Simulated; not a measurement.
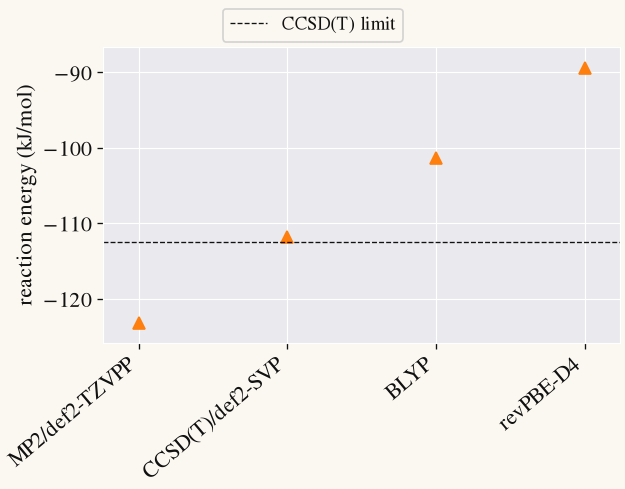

Electronic reaction energy of AlSiH₄F (F[SiH2][AlH2]) + CH₃FO (OCF) → CH₄F₂OSi (FCO[SiH2]F) + AlH₃ ([AlH3]) (SMILES in brackets) at several levels (functionals in def2-TZVPP unless a basis is named), isolated molecules at PBE0-D4 triple-zeta geometries, minima by their frequencies, no zero-point or thermal terms. The line is frozen-core CCSD(T) at the basis limit (MP2 extrapolated from triple and quadruple zeta, plus CCSD(T) less MP2 in a smaller set). No dispersion term is added to BLYP. The distance of MP2/def2-TZVPP and CCSD(T)/def2-SVP to the limit includes basis error.

What range do the values span, the line included?

From −123.1 kJ/mol (MP2/def2-TZVPP) to −89.4 kJ/mol (revPBE-D4).

Which level comes closest to the line (CCSD(T) limit), and which misses most?

Closest CCSD(T)/def2-SVP (−111.8 kJ/mol), against −112.5 kJ/mol; farthest revPBE-D4 (−89.4 kJ/mol).

Note: one conformer of each flexible molecule.
